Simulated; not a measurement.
# Geometry relaxation, with input and output: Te

Te (Pm-3m, 1 atom in the cell), computed with DFT, PBE, PAW with the program's default frozen-core files, scalar-relativistic, no spin polarisation.

The structure was built on a prototype by a generator; it need not be a known phase. It belongs to a series of runs on one base structure; here: cell relaxed at zero pressure. Figures and captions count atoms from 1; the log counts them from 0 in places.

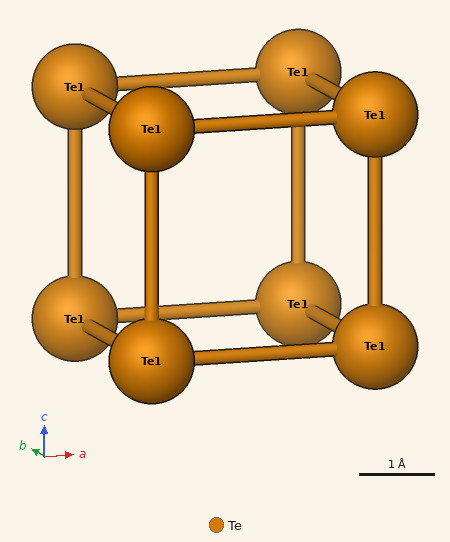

Figure 1. The structure as given in the input (ball-and-stick view of the cell of the calculation, seen slightly off an axis; atoms are numbered from 1 in the order of the input). Near neighbours in the crystal (not all of them lie inside the picture): Te has 6 Te at 3.15 Å.

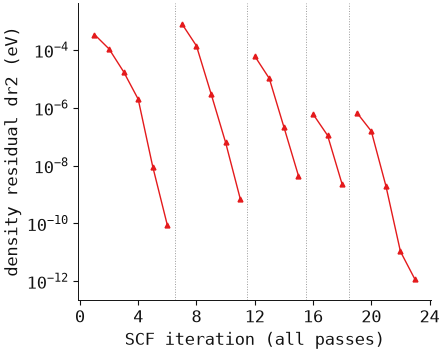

Figure 2. Convergence of the self-consistent field: density residual dr2 against the SCF iteration. The dotted lines part the SCF passes of the relaxation: geometry steps, rejected trials and re-solves on a re-selected basis. The 5 passes take 3 to 6 iterations each, 23 in all.

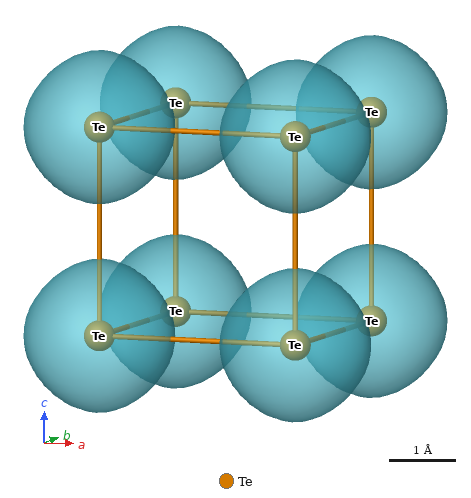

Figure 3. Isosurface of the valence pseudo-density at 0.4 e/Å³ (cyan), seen slightly off an axis. Sticks mark near contacts. The outline is the cell set on symmetry axes. At this value the density breaks into separate islands; it holds about 80 % of the electrons treated as valence. It is pinched off along the Te–Te (3.20 Å) contacts. On the grid the lowest density along these lines, outside the cores, is 0.23 e/Å³ (Te–Te, 3.20 Å). Core electrons are frozen (PAW), so the fields are smoothed inside the atomic spheres.

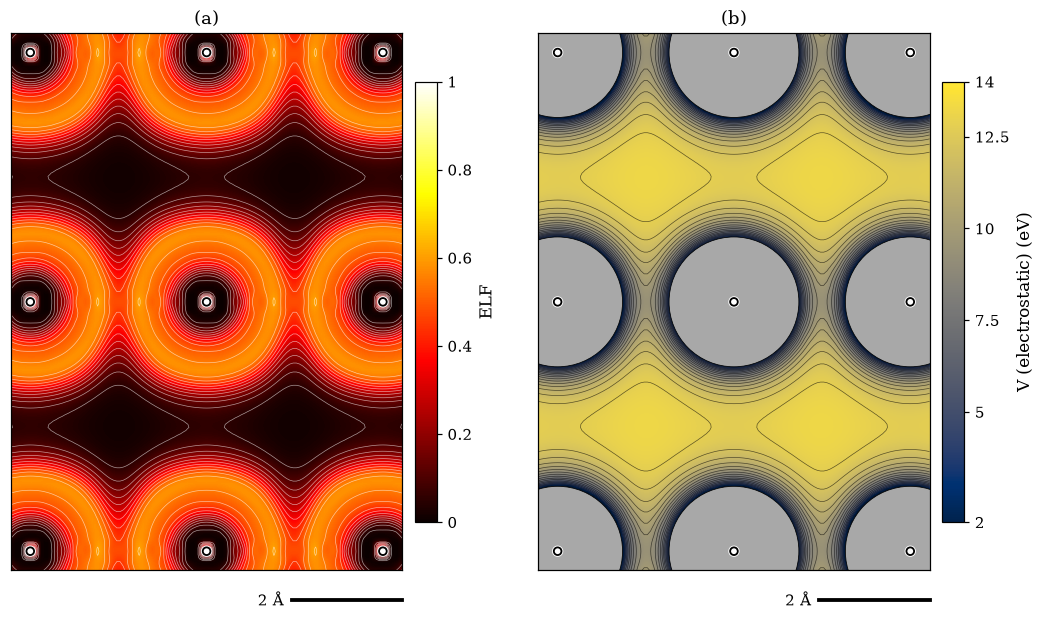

Figure 4. (a) electron localisation function; (b) electrostatic potential energy of an electron on the (101) plane of the conventional cell. Circles mark the nuclei in the plane (Te). Grey discs, where drawn, cover atomic cores. Atoms in the plane: Te. Te–Te (3.20 Å): the ELF peaks at about 0.60 between the atoms. Outside the cores the potential energy rises away from the atoms and is highest about 2.7 Å from the nearest atoms; outside the discs it spans about 10 eV, and its zero is arbitrary.

The input that produced these results follows, with the program's output.

Input:
```yaml
crystal:
  lattice:
    - [3.1521527235, 0.0, 0.0]
    - [0.0, 3.1521527235, 0.0]
    - [0.0, 0.0, 3.1521527235]
  atoms:
    - { symbol: Te, position: [0.0, 0.0, 0.0] }
kpoints:
  mp_grid: { grid: [12, 12, 12] }
scf:
  occupations: { method: fermi_dirac, width: 0.08 }
hamiltonian:
  xc: pbe
  pseudopotentials: { kind: paw }
output:
  forces: true
  stress: true
  write_density: true
  write_potential: true
  elf: true
  volumetric_format: npy
relax:
  f_tol: 0.005
  max_steps: 40
  cell: {}
```

Run as:
```bash
dft run input.yaml --threads 1 --pin off --max-ram 2048MiB --backend cpu --events-out ev --progress --plain --runs-dir out
```

What the program printed:
```
Engine: dft, aarch64-unknown-linux-gnu
Pseudopotentials: kind: paw
Pseudopotential: Te, paw, valence charge 16, recommended cutoff 420 eV (normal), Te.paw
Functional definition: PBE
  parameter kappa = 0.804
  parameter beta = 0.06672455060314922
  exchange = pbe_x(kappa = kappa, mu = beta*pi^2/3)
  correlation = pbe_c(beta = beta)
Crystal: 1 atoms, lattice volume = 31.320 Å³
Basis set: ecut = 420 eV, 619 PW (Γ), exchange–correlation on 48×48×48 points (8 copies of the dense FFT grid, shifted against one another)
Bands: 12, of which v1, the nominal top of the filled ones, is band 8 counted from 1 (7 counted from 0)
Symmetry: 48 space group operations
Space group: Pm-3m (ITA 221), of the structure as read, at distance tolerance 3.2e-5 Å
k-points: 84 of 1728
Non-local potential: Te, projectors of the file, l = 0: 2, l = 1: 2, l = 2: 2, l = 3: 2
PAW form: soft (Blöchl's): semilocal exchange-correlation on the pseudo side does not see the compensation charge
PAW one-centre angular grid: Te, 590 points (default); XC on 64 Gauss nodes
Initial density: superposition of atomic densities (neutral atoms: chi_scale 0, normalization atom), corrected by the library's trained network
Initial wavefunctions: pseudopotential atomic-orbital guess
Functional: x = pbe(κ = 0.804, μ = 0.2195149727645171), c = pbe(β = 0.06672455060314922)
SCF iter   1: F=—  HF=-6979.906855 eV  |F-HF|=—  |Δ(HF+E_count)|=         —  Δρ=8.98e-4  dr2=3.47e-4  ethr=1.77e-3  ⟨swp⟩=5.3  Hψ=6160  notcnv=0
preconditioner: auto → none  [metal: Δε(μ)=0.056 eV  Ē_g=12.269 eV  σ=0.080 eV  W_gap=0.17  n_scr=6 (ndim 8)  ℏωp=16.3 eV  f_vac=0.015  D(μ)=0.61/eV (n_scr^D=0)  sad-step TF]
SCF iter   2: F=—  HF=-6979.906317 eV  |F-HF|=—  |Δ(HF+E_count)|=   5.38e-4  Δρ=5.32e-4  dr2=1.10e-4  ethr=2.17e-6  ⟨swp⟩=2.1  Hψ=2327  notcnv=0
SCF iter   3: F=—  HF=-6979.906392 eV  |F-HF|=—  |Δ(HF+E_count)|=   7.53e-5  Δρ=1.87e-4  dr2=1.78e-5  ethr=6.90e-7  ⟨swp⟩=2.6  Hψ=1523  notcnv=0
SCF iter   4: F=—  HF=-6979.906398 eV  |F-HF|=—  |Δ(HF+E_count)|=   6.08e-6  Δρ=7.22e-5  dr2=2.00e-6  ethr=1.11e-7  ⟨swp⟩=2.0  Hψ=1244  notcnv=0
iter 5 did not close the SCF: its close was put off for the readings that it lacked (scf_convergence_deferred on its scf_iter line)
SCF iter   5: F=-6979.906397 eV  HF=-6979.906397 eV  |F-HF|=4.80e-8  |Δ(HF+E_count)|=   6.38e-7  Δρ=8.55e-6  dr2=9.13e-9  ethr=1.25e-8  ⟨swp⟩=2.0  Hψ=1677  notcnv=0
SCF iter   6: F=-6979.906397 eV  HF=-6979.906397 eV  |F-HF|=1.08e-10  |Δ(HF+E_count)|=   5.52e-8  Δρ=5.64e-7  dr2=8.67e-11  ethr=5.71e-11  ⟨swp⟩=5.6  Hψ=5229  notcnv=0
SCF 1 converged in 6 iterations: F = -6979.906397 eV  dr2 = 8.67e-11
  greatest PAW one-centre occupation: 0.998 electrons in one spin orbital (limit 2), on the Te atom at site 0 (counted from 0), in its partial waves of l = 2
relax step   1: F+E_penalty+E_count = -6979.90639733 eV  Δ(F+E_penalty+E_count) = +0.000e0 eV  max|allowed force component| = 0.000e0 eV/Å  Δτ_max = 0.0000 Å  P = +2.687 GPa  Ω = 31.320 Å³  (6 SCF iters, dr2 threshold 1.00e-7 eV, accepted)
Crystal: 1 atoms, lattice volume = 33.601 Å³
Basis set: ecut = 420 eV, 691 PW (Γ), exchange–correlation on 48×48×48 points (8 copies of the dense FFT grid, shifted against one another)
Initial density: handed on by an earlier stage of this run
Initial wavefunctions: those handed on with the density
iter 1 solved again at ethr=5.54e-6 eV; its pass at ethr=3.10e-3 eV (dr2=8.87e-4 eV) is discarded
SCF iter   1: F=—  HF=-6979.915654 eV  |F-HF|=—  |Δ(HF+E_count)|=         —  Δρ=1.16e-3  dr2=8.16e-4  ethr=5.54e-6  ⟨swp⟩=2.0  Hψ=8698  notcnv=0
preconditioner: auto → none  [metal: Δε(μ)=0.042 eV  Ē_g=11.938 eV  σ=0.080 eV  W_gap=0.13  n_scr=6 (ndim 8)  ℏωp=15.7 eV  f_vac=0.032  D(μ)=0.63/eV (n_scr^D=0)]
SCF iter   2: F=—  HF=-6979.915562 eV  |F-HF|=—  |Δ(HF+E_count)|=   9.19e-5  Δρ=5.38e-4  dr2=1.40e-4  ethr=5.10e-6  ⟨swp⟩=1.9  Hψ=1235  notcnv=0
SCF iter   3: F=—  HF=-6979.915575 eV  |F-HF|=—  |Δ(HF+E_count)|=   1.26e-5  Δρ=7.84e-5  dr2=3.11e-6  ethr=8.73e-7  ⟨swp⟩=1.1  Hψ=1030  notcnv=0
SCF iter   4: F=—  HF=-6979.915584 eV  |F-HF|=—  |Δ(HF+E_count)|=   9.25e-6  Δρ=1.70e-5  dr2=6.32e-8  ethr=6.25e-10  ⟨swp⟩=6.9  Hψ=5768  notcnv=0
SCF iter   5: F=-6979.915584 eV  HF=-6979.915584 eV  |F-HF|=2.05e-10  |Δ(HF+E_count)|=   6.91e-8  Δρ=1.18e-6  dr2=7.23e-10  ethr=3.95e-10  ⟨swp⟩=6.0  Hψ=5462  notcnv=0
SCF 2 converged in 5 iterations: F = -6979.915584 eV  dr2 = 7.23e-10
relax step   2: F+E_penalty+E_count = -6979.91558398 eV  Δ(F+E_penalty+E_count) = -9.187e-3 eV  max|allowed force component| = 0.000e0 eV/Å  Δτ_max = 0.0000 Å  P = -1.090 GPa  Ω = 33.601 Å³  energy of the carried Pulay correction = -3.733e-4 eV  (5 SCF iters, dr2 threshold 1.00e-7 eV, accepted)
Crystal: 1 atoms, lattice volume = 32.909 Å³
iter 1 solved again at ethr=4.79e-7 eV; its pass at ethr=3.10e-3 eV (dr2=7.66e-5 eV) is discarded
SCF iter   1: F=—  HF=-6979.918308 eV  |F-HF|=—  |Δ(HF+E_count)|=         —  Δρ=3.29e-4  dr2=6.21e-5  ethr=4.79e-7  ⟨swp⟩=2.6  Hψ=8600  notcnv=0
preconditioner: auto → none  [metal: Δε(μ)=0.050 eV  Ē_g=12.037 eV  σ=0.080 eV  W_gap=0.16  n_scr=6 (ndim 8)  ℏωp=15.9 eV  f_vac=0.020  D(μ)=0.62/eV (n_scr^D=0)]
SCF iter   2: F=—  HF=-6979.918307 eV  |F-HF|=—  |Δ(HF+E_count)|=   1.76e-6  Δρ=1.51e-4  dr2=1.04e-5  ethr=3.88e-7  ⟨swp⟩=1.8  Hψ=1251  notcnv=0
SCF iter   3: F=—  HF=-6979.918307 eV  |F-HF|=—  |Δ(HF+E_count)|=   5.76e-7  Δρ=2.17e-5  dr2=2.18e-7  ethr=6.51e-8  ⟨swp⟩=1.1  Hψ=1032  notcnv=0
SCF iter   4: F=-6979.918307 eV  HF=-6979.918307 eV  |F-HF|=3.51e-9  |Δ(HF+E_count)|=   7.95e-8  Δρ=4.54e-6  dr2=4.45e-9  ethr=6.25e-10  ⟨swp⟩=8.6  Hψ=5406  notcnv=0
SCF 3 converged in 4 iterations: F = -6979.918307 eV  dr2 = 4.45e-9
relax step   3: F+E_penalty+E_count = -6979.91830732 eV  Δ(F+E_penalty+E_count) = -2.723e-3 eV  max|allowed force component| = 0.000e0 eV/Å  Δτ_max = 0.0000 Å  P = -0.101 GPa  Ω = 32.909 Å³  energy of the carried Pulay correction = -2.647e-4 eV  (4 SCF iters, dr2 threshold 1.00e-7 eV, accepted)
Crystal: 1 atoms, lattice volume = 32.843 Å³
iter 1 solved again at ethr=8.03e-9 eV; its pass at ethr=3.10e-3 eV (dr2=1.29e-6 eV) is discarded
SCF iter   1: F=—  HF=-6979.918332 eV  |F-HF|=—  |Δ(HF+E_count)|=         —  Δρ=3.24e-5  dr2=6.10e-7  ethr=8.03e-9  ⟨swp⟩=3.0  Hψ=8076  notcnv=0
preconditioner: auto → none  [metal: Δε(μ)=0.051 eV  Ē_g=12.045 eV  σ=0.080 eV  W_gap=0.16  n_scr=6 (ndim 8)  ℏωp=15.9 eV  f_vac=0.022  D(μ)=0.62/eV (n_scr^D=0)]
SCF iter   2: F=—  HF=-6979.918339 eV  |F-HF|=—  |Δ(HF+E_count)|=   6.93e-6  Δρ=1.52e-5  dr2=1.11e-7  ethr=3.81e-9  ⟨swp⟩=1.8  Hψ=1232  notcnv=0
SCF iter   3: F=-6979.918339 eV  HF=-6979.918339 eV  |F-HF|=8.15e-10  |Δ(HF+E_count)|=   1.94e-8  Δρ=2.26e-6  dr2=2.24e-9  ethr=1.61e-10  ⟨swp⟩=7.8  Hψ=4715  notcnv=0
SCF 4 converged in 3 iterations: F = -6979.918339 eV  dr2 = 2.24e-9
relax step   4: F+E_penalty+E_count = -6979.91833893 eV  Δ(F+E_penalty+E_count) = -3.161e-5 eV  max|allowed force component| = 0.000e0 eV/Å  Δτ_max = 0.0000 Å  P = -0.001 GPa  Ω = 32.843 Å³  energy of the carried Pulay correction = -2.542e-4 eV  (3 SCF iters, dr2 threshold 2.57e-8 eV, accepted)
Initial wavefunctions: pseudopotential atomic-orbital guess (no wavefunctions were taken with the density)
iter 1 solved again at ethr=1.08e-7 eV; its pass at ethr=3.10e-3 eV (dr2=1.73e-5 eV) is discarded
SCF iter   1: F=—  HF=-6979.918072 eV  |F-HF|=—  |Δ(HF+E_count)|=         —  Δρ=2.91e-4  dr2=6.89e-7  ethr=1.08e-7  ⟨swp⟩=3.2  Hψ=8811  notcnv=0
preconditioner: auto → none  [metal: Δε(μ)=0.051 eV  Ē_g=12.046 eV  σ=0.080 eV  W_gap=0.16  n_scr=6 (ndim 8)  ℏωp=15.9 eV  f_vac=0.022  D(μ)=0.62/eV (n_scr^D=0)]
SCF iter   2: F=—  HF=-6979.918463 eV  |F-HF|=—  |Δ(HF+E_count)|=   3.91e-4  Δρ=1.45e-4  dr2=1.56e-7  ethr=4.31e-9  ⟨swp⟩=2.8  Hψ=1659  notcnv=0
SCF iter   3: F=—  HF=-6979.918585 eV  |F-HF|=—  |Δ(HF+E_count)|=   1.22e-4  Δρ=1.50e-5  dr2=2.00e-9  ethr=9.76e-10  ⟨swp⟩=2.3  Hψ=1319  notcnv=0
SCF iter   4: F=—  HF=-6979.918586 eV  |F-HF|=—  |Δ(HF+E_count)|=   1.30e-6  Δρ=2.13e-7  dr2=1.06e-11  ethr=1.25e-11  ⟨swp⟩=2.0  Hψ=1160  notcnv=0
SCF iter   5: F=-6979.918586 eV  HF=-6979.918586 eV  |F-HF|=3.09e-11  |Δ(HF+E_count)|=  9.09e-11  Δρ=9.38e-8  dr2=1.14e-12  ethr=1.00e-12  ⟨swp⟩=6.5  Hψ=4589  notcnv=0
SCF 5 converged in 5 iterations: F = -6979.918586 eV  dr2 = 1.14e-12
relax step   5: F+E_penalty+E_count = -6979.91858644 eV  Δ(F+E_penalty+E_count) = -2.475e-4 eV  max|allowed force component| = 0.000e0 eV/Å  Δτ_max = 0.0000 Å  P = -0.004 GPa  Ω = 32.843 Å³  stress off target by 3.69e-3 GPa  SCF on the basis re-selected at this cell (its energy is not comparable with the rows above)  (5 SCF iters)
basis re-selected at this cell: Δ(F+E_penalty+E_count) = -2.475e-4 eV, ΔP = -0.002 GPa vs the last step (what re-selecting the basis moved, of the pressure what is left beyond the Pulay correction that the steps carried, after the strain that the cell walked since its last selection, with what the two solves' SCF thresholds leave and, on support functions, any second-order correction that the steps lacked; it is no measure of the basis error at this ecutwfc). This SCF's stress stands 3.69e-3 GPa from its target on what of the cell is left free (relax.cell.stress_tol is 5.00e-2 GPa) and its largest allowed force component is 0.00e0 eV/Å (relax.f_tol is 5.00e-3 eV/Å): within both
SCF converged after 5 iterations
Free energy (F): -6979.918586 eV
Harris-Foulkes:  -6979.918586 eV  (|F-HF|=3.09e-11)
Internal energy: -6979.905548 eV  (E = F + TS)
E sigma→0 (E₀):  -6979.912067 eV
Entropy (-TS):   -0.013038 eV (-13.038 meV/atom)
Fermi energy:    9.314573 eV
--- Per-component energies (eV) ---
  E_band       = -258.539329
  E_kinetic    = 179.736400
  E_local      = -1215.680721  (includes V_loc(G=0)·N_el)
  E_nonlocal   = -310.565665
  E_hartree    = 785.407777
  E_xc         = -123.981874
  E_vxc        = -103.676110  (∫ρ·V_xc dr)
  E_paw        = -4661.831350  (= ΣΔE_a)
  E_vpaw       = -379.168610  (= ΣTr[D̂ρ^β])
  E_aug_tail   = -0.000181  (compensation charges beyond the density's cutoff)
  E_ewald      = -1632.989934
  E_smearing   = -0.013038  (= −TS)
  E_closure    = 0.000000  (closes the sum)
  Σ components = -6979.918586   (vs F -6979.918586, Δ=0.00e0)
--- Forces (eV/Å), atoms counted from 1 ---
  atom   1  Te    -0.00000000     0.00000000     0.00000000
  max |Σ_I F_I| component: 1.03e-32 eV/Å
--- Stress (GPa, compression-positive) ---
       -0.003693      -0.000000       0.000000
       -0.000000      -0.003693      -0.000000
        0.000000      -0.000000      -0.003693
  P = ⅓ Tr σ = -0.0037 GPa (-0.037 kbar)
--- Band table (eV; the first three rows and the last of 84) ---
  k-point 0: bands = ["-28.0744", "-28.0744", "-28.0189", "-28.0189", "-28.0189", "-4.2762", "10.4751", "10.4751", "10.4751", "15.4419", "15.4419", "15.7736"]
  k-point 1: bands = ["-28.0743", "-28.0706", "-28.0199", "-28.0199", "-28.0188", "-4.1953", "9.5763", "10.5477", "10.5477", "15.5197", "15.7296", "16.6516"]
  k-point 2: bands = ["-28.0740", "-28.0600", "-28.0226", "-28.0226", "-28.0186", "-3.9591", "7.8927", "10.7555", "10.7555", "15.7501", "16.0106", "18.8308"]
  k-point 83: bands = ["-28.0486", "-28.0486", "-28.0486", "-27.9846", "-27.9846", "0.9887", "6.3462", "6.3462", "6.3462", "13.8074", "13.8074", "13.8074"]
--- Relaxed structure (4 steps of the walk, 4 accepted, 1 SCFs on fresh bases) ---
  F+E_penalty+E_count = -6979.91858644 eV   max|allowed force component| = 0.000e0 eV/Å   (the final SCF, on the basis selected at the relaxed cell)
  cell:  # Å, volume = 32.8435 Å³
    - [3.202455724599858, 2.3030912251630697e-33, 2.6481536735324493e-34]
    - [2.3030912251630697e-33, 3.202455724599858, 0.0]
    - [8.024708101613481e-36, 0.0, 3.202455724599858]
  atoms:
    - { symbol: Te, position: [0.0, 0.0, 0.0] }
```

File v_z.tsv:
```
# z_ang	v_es[eV]	v_tot[eV]
# format = dft-planar-average/11
# xc	pbe
# density_cutoff_ev	1680
# datasets	Te=:simpson_from_first_knot:soft
# lattice	3.202455725	0.000000000	0.000000000
# lattice	0.000000000	3.202455725	0.000000000
# lattice	0.000000000	0.000000000	3.202455725
# sites	1
# site	52	0.000000000	0.000000000	0.000000000
0.000000	9.036184e0	-3.319310e0
0.133436	8.539338e0	-3.723240e0
0.266871	7.305539e0	-4.667711e0
0.400307	5.950718e0	-5.527378e0
0.533743	5.119860e0	-5.688342e0
0.667178	5.233434e0	-4.811615e0
0.800614	6.358283e0	-2.930652e0
0.934050	8.127063e0	-4.345368e-1
1.067485	9.826080e0	1.962885e0
1.200921	1.095709e1	3.707510e0
1.334357	1.162961e1	4.836165e0
1.467792	1.201040e1	5.399403e0
1.601228	1.213103e1	5.524771e0
1.734664	1.201040e1	5.399403e0
1.868099	1.162961e1	4.836165e0
2.001535	1.095709e1	3.707510e0
2.134970	9.826080e0	1.962885e0
2.268406	8.127063e0	-4.345368e-1
2.401842	6.358283e0	-2.930652e0
2.535277	5.233434e0	-4.811615e0
2.668713	5.119860e0	-5.688342e0
2.802149	5.950718e0	-5.527378e0
2.935584	7.305539e0	-4.667711e0
3.069020	8.539338e0	-3.723240e0
```

Trajectory as extended XYZ (Å, eV, eV/Å), 5 frames, from step=1 to step=5:
```
1
Lattice="3.1522 0.0000 0.0000 0.0000 3.1522 0.0000 0.0000 0.0000 3.1522" Properties=species:S:1:pos:R:3:forces:R:3 step=1 energy=-6979.90640 pressure_GPa=2.69
Te    0.0000    0.0000    0.0000    0.0000   0.0000   0.0000
1
Lattice="3.2269 0.0000 0.0000 0.0000 3.2269 0.0000 0.0000 0.0000 3.2269" Properties=species:S:1:pos:R:3:forces:R:3 step=2 energy=-6979.91558 pressure_GPa=-1.09
Te    0.0000    0.0000    0.0000    0.0000   0.0000   0.0000
1
Lattice="3.2046 0.0000 0.0000 0.0000 3.2046 0.0000 0.0000 0.0000 3.2046" Properties=species:S:1:pos:R:3:forces:R:3 step=3 energy=-6979.91831 pressure_GPa=-0.10
Te    0.0000    0.0000    0.0000    0.0000   0.0000   0.0000
1
Lattice="3.2025 0.0000 0.0000 0.0000 3.2025 0.0000 0.0000 0.0000 3.2025" Properties=species:S:1:pos:R:3:forces:R:3 step=4 energy=-6979.91834 pressure_GPa=-0.00
Te    0.0000    0.0000    0.0000    0.0000   0.0000   0.0000
1
Lattice="3.2025 0.0000 0.0000 0.0000 3.2025 0.0000 0.0000 0.0000 3.2025" Properties=species:S:1:pos:R:3:forces:R:3 step=5 energy=-6979.91859 pressure_GPa=-0.00
Te    0.0000    0.0000    0.0000    0.0000   0.0000   0.0000
```

Results in brief:

```tsv
quantity	value
outcome	converged
space group (tolerance 0.01 Å)	Pm-3m (221)
electrons treated	16
free energy	−6979.9186 eV
Fermi energy	9.315 eV
pressure	0.00 GPa
final volume	32.84 Å³
largest force (length of the vector) at the end	under 0.001 eV/Å
final cell	a = 3.202 Å, b = 3.202 Å, c = 3.202 Å, α = 90.00°, β = 90.00°, γ = 90.00°
hardware	1 thread of Arm Neoverse V2, 112 GiB of memory available, shared host
wall time	7.5 s
peak memory	0.31 GiB
```
